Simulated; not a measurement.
Li: geometry relaxation

System: Li (Fm-3m, 1 atom in the cell).
Method: DFT, PBEsol, PAW with the program's default frozen-core files, scalar-relativistic, no spin polarisation.

The structure was built on a prototype by a generator; it need not be a known phase. It belongs to a series of runs on one base structure; here: cell relaxed at zero pressure. Figures and captions count atoms from 1; the log counts them from 0 in places.

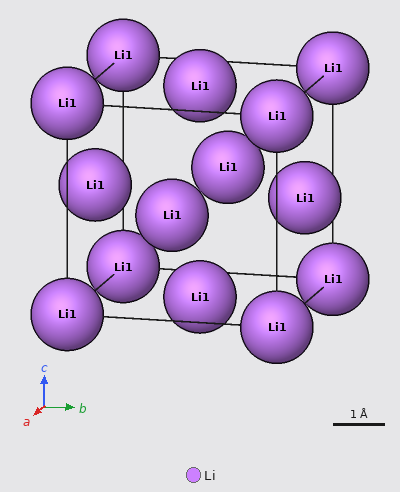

Fig. 1: The structure as given in the input (spheres-only view of the cell 4 times as large as that of the calculation, set on its symmetry axes, seen slightly off an axis; atoms are numbered from 1 in the order of the input). An atom can appear more than once, as a periodic image.

Input
```yaml
crystal:
  lattice:
    - [0.0, 2.1605931156, 2.1605931156]
    - [2.1605931156, 0.0, 2.1605931156]
    - [2.1605931156, 2.1605931156, 0.0]
  atoms:
    - { symbol: Li, position: [0.0, 0.0, 0.0] }
kpoints:
  mp_grid: { grid: [16, 16, 16] }
scf:
  occupations: { method: fermi_dirac, width: 0.08 }
hamiltonian:
  xc: pbesol
  pseudopotentials: { kind: paw }
output:
  forces: true
  stress: true
relax:
  f_tol: 0.005
  max_steps: 40
  cell: {}
```

Command:
```bash
dft run input.yaml --threads 1 --pin off --max-ram 3584MiB --backend cpu --events-out ev --progress --plain --runs-dir out
```

Log
```
Engine: dft, aarch64-unknown-linux-gnu
Pseudopotentials: kind: paw
Pseudopotential: Li, paw, valence charge 3, recommended cutoff 420 eV (normal), Li.paw
Functional definition: PBEsol
  exchange = pbesol_x
  correlation = pbesol_c
Crystal: 1 atoms, lattice volume = 20.172 Å³
Basis set: ecut = 420 eV, 411 PW (Γ), exchange–correlation on 48×48×48 points (8 copies of the dense FFT grid, shifted against one another)
Bands: 6, of which v1, the nominal top of the filled ones, is band 2 counted from 1 (1 counted from 0)
Symmetry: 48 space group operations
Space group: Fm-3m (ITA 225), of the structure as read, at distance tolerance 2.7e-5 Å
k-points: 145 of 4096
Non-local potential: Li, projectors of the file, l = 0: 3, l = 1: 2, l = 2: 1
PAW form: soft (Blöchl's): semilocal exchange-correlation on the pseudo side does not see the compensation charge
PAW one-centre angular grid: Li, 110 points (default); XC on 64 Gauss nodes
Initial density: superposition of atomic densities (neutral atoms: chi_scale 0, normalization atom), corrected by the library's trained network
Initial wavefunctions: pseudopotential atomic-orbital guess
Functional: x = pbesol(κ = 0.804, μ = 0.12345679012345678), c = pbesol(β = 0.046)
SCF iter   1: F=—  HF=-203.006294 eV  |F-HF|=—  |Δ(HF+E_count)|=         —  Δρ=1.46e-3  dr2=1.35e-4  ethr=1.77e-3  ⟨swp⟩=4.1  Hψ=6652  notcnv=0
preconditioner: auto → none  [metal: Δε(μ)=0.023 eV  Ē_g=10.570 eV  σ=0.080 eV  W_gap=0.07  n_scr=0 (ndim 8)  ℏωp=8.3 eV  f_vac=0.000  D(μ)=0.43/eV (n_scr^D=0)]
SCF iter   2: F=—  HF=-203.005813 eV  |F-HF|=—  |Δ(HF+E_count)|=   4.81e-4  Δρ=5.62e-4  dr2=1.98e-5  ethr=4.48e-6  ⟨swp⟩=2.2  Hψ=2209  notcnv=0
SCF iter   3: F=—  HF=-203.005730 eV  |F-HF|=—  |Δ(HF+E_count)|=   8.28e-5  Δρ=2.29e-5  dr2=9.05e-8  ethr=6.60e-7  ⟨swp⟩=2.0  Hψ=1092  notcnv=0
iter 4 did not close the SCF: its close was put off for the readings that it lacked (scf_convergence_deferred on its scf_iter line)
SCF iter   4: F=-203.005730 eV  HF=-203.005730 eV  |F-HF|=6.54e-12  |Δ(HF+E_count)|=   2.08e-7  Δρ=1.63e-6  dr2=4.91e-10  ethr=3.02e-9  ⟨swp⟩=2.0  Hψ=1052  notcnv=0
iter 5 did not close the SCF: its close was put off for the readings that it lacked (scf_convergence_deferred on its scf_iter line)
SCF iter   5: F=-203.005730 eV  HF=-203.005730 eV  |F-HF|=1.14e-13  |Δ(HF+E_count)|=  8.72e-11  Δρ=1.94e-8  dr2=2.41e-14  ethr=1.64e-11  ⟨swp⟩=2.1  Hψ=1033  notcnv=0
SCF iter   6: F=-203.005730 eV  HF=-203.005730 eV  |F-HF|=0.00e0  |Δ(HF+E_count)|=  2.27e-13  Δρ=1.05e-9  dr2=9.20e-17  ethr=1.00e-12  ⟨swp⟩=1.0  Hψ=2163  notcnv=0
SCF 1 converged in 6 iterations: F = -203.005730 eV  dr2 = 9.20e-17
  greatest PAW one-centre occupation: 0.999 electrons in one spin orbital (limit 2), on the Li atom at site 0 (counted from 0), in its partial waves of l = 0
relax step   1: F+E_penalty+E_count = -203.00572998 eV  Δ(F+E_penalty+E_count) = +0.000e0 eV  max|allowed force component| = 0.000e0 eV/Å  Δτ_max = 0.0000 Å  P = +0.012 GPa  Ω = 20.172 Å³  (6 SCF iters, dr2 threshold 1.00e-7 eV, accepted)
Initial density: handed on by an earlier stage of this run
Initial wavefunctions: pseudopotential atomic-orbital guess (no wavefunctions were taken with the density)
iter 1 solved again at ethr=5.72e-11 eV; its pass at ethr=3.10e-3 eV (dr2=1.72e-9 eV) is discarded
SCF iter   1: F=—  HF=-203.005730 eV  |F-HF|=—  |Δ(HF+E_count)|=         —  Δρ=7.64e-8  dr2=4.11e-13  ethr=5.72e-11  ⟨swp⟩=3.4  Hψ=9681  notcnv=0
preconditioner: auto → none  [metal: Δε(μ)=0.022 eV  Ē_g=10.568 eV  σ=0.080 eV  W_gap=0.07  n_scr=0 (ndim 8)  ℏωp=8.3 eV  f_vac=0.000  D(μ)=0.43/eV (n_scr^D=0)]
SCF iter   2: F=-203.005730 eV  HF=-203.005730 eV  |F-HF|=1.14e-13  |Δ(HF+E_count)|=   2.57e-7  Δρ=4.01e-8  dr2=1.11e-13  ethr=1.00e-12  ⟨swp⟩=4.5  Hψ=2100  notcnv=0
SCF 2 converged in 2 iterations: F = -203.005730 eV  dr2 = 1.11e-13
relax step   2: F+E_penalty+E_count = -203.00572998 eV  Δ(F+E_penalty+E_count) = +8.527e-14 eV  max|allowed force component| = 0.000e0 eV/Å  Δτ_max = 0.0000 Å  P = +0.012 GPa  Ω = 20.172 Å³  stress off target by 1.21e-2 GPa  SCF on the basis re-selected at this cell (its energy is not comparable with the rows above)  (2 SCF iters)
basis re-selected at this cell: Δ(F+E_penalty+E_count) = +8.527e-14 eV, ΔP = -0.000 GPa vs the last step (what re-selecting the basis moved, of the pressure what is left beyond the Pulay correction that the steps carried, after the strain that the cell walked since its last selection, with what the two solves' SCF thresholds leave and, on support functions, any second-order correction that the steps lacked; it is no measure of the basis error at this ecutwfc). This SCF's stress stands 1.21e-2 GPa from its target on what of the cell is left free (relax.cell.stress_tol is 5.00e-2 GPa) and its largest allowed force component is 0.00e0 eV/Å (relax.f_tol is 5.00e-3 eV/Å): within both
SCF converged after 2 iterations
Free energy (F): -203.005730 eV
Harris-Foulkes:  -203.005730 eV  (|F-HF|=1.14e-13)
Internal energy: -202.996496 eV  (E = F + TS)
E sigma→0 (E₀):  -203.001113 eV
Entropy (-TS):   -0.009234 eV (-9.234 meV/atom)
Fermi energy:    1.025057 eV
--- Per-component energies (eV) ---
  E_band       = -90.096419
  E_kinetic    = 21.187554
  E_local      = -131.832374  (includes V_loc(G=0)·N_el)
  E_nonlocal   = -33.195267
  E_hartree    = 39.084108
  E_xc         = -9.898125
  E_vxc        = -12.815479  (∫ρ·V_xc dr)
  E_paw        = -19.590040  (= ΣΔE_a)
  E_vpaw       = -11.609080  (= ΣTr[D̂ρ^β])
  E_aug_tail   = 0.000008  (compensation charges beyond the density's cutoff)
  E_ewald      = -68.752359
  E_smearing   = -0.009234  (= −TS)
  E_closure    = 0.000000  (closes the sum)
  Σ components = -203.005730   (vs F -203.005730, Δ=0.00e0)
--- Forces (eV/Å), atoms counted from 1 ---
  atom   1  Li     0.00000000    -0.00000000     0.00000000
  max |Σ_I F_I| component: 5.59e-31 eV/Å
--- Stress (GPa, compression-positive) ---
        0.012133       0.000000       0.000000
        0.000000       0.012133      -0.000000
        0.000000       0.000000       0.012133
  P = ⅓ Tr σ = 0.0121 GPa (0.121 kbar)
--- Relaxed structure (1 steps of the walk, 1 accepted, 1 SCFs on fresh bases) ---
  F+E_penalty+E_count = -203.00572998 eV   max|allowed force component| = 0.000e0 eV/Å   (the final SCF, on the basis selected at the relaxed cell)
  cell:  # Å, volume = 20.1720 Å³
    - [0.0, 2.1605931156, 2.1605931156]
    - [2.1605931156, 0.0, 2.1605931156]
    - [2.1605931156, 2.1605931156, 0.0]
  atoms:
    - { symbol: Li, position: [0.0, 0.0, 0.0] }
```

Trajectory as extended XYZ (Å, eV, eV/Å), 2 frames, from step=1 to step=2
```
1
Lattice="0.0000 2.1606 2.1606 2.1606 0.0000 2.1606 2.1606 2.1606 0.0000" Properties=species:S:1:pos:R:3:forces:R:3 step=1 energy=-203.00573 pressure_GPa=0.01
Li    0.0000    0.0000    0.0000    0.0000   0.0000   0.0000
1
Lattice="0.0000 2.1606 2.1606 2.1606 0.0000 2.1606 2.1606 2.1606 0.0000" Properties=species:S:1:pos:R:3:forces:R:3 step=2 energy=-203.00573 pressure_GPa=0.01
Li    0.0000    0.0000    0.0000    0.0000   0.0000   0.0000
```

Summary

```tsv
quantity	value
outcome	converged
space group (tolerance 0.01 Å)	Fm-3m (225)
electrons treated	3
free energy	−203.0057 eV
Fermi energy	1.025 eV
pressure	0.01 GPa
final volume	20.17 Å³
largest force (length of the vector) at the end	under 0.001 eV/Å
final cell	a = 3.056 Å, b = 3.056 Å, c = 3.056 Å, α = 60.00°, β = 60.00°, γ = 60.00°
hardware	1 thread of Arm Neoverse V1, 24 GiB of memory available, shared host
wall time	2.5 s
peak memory	0.27 GiB
```
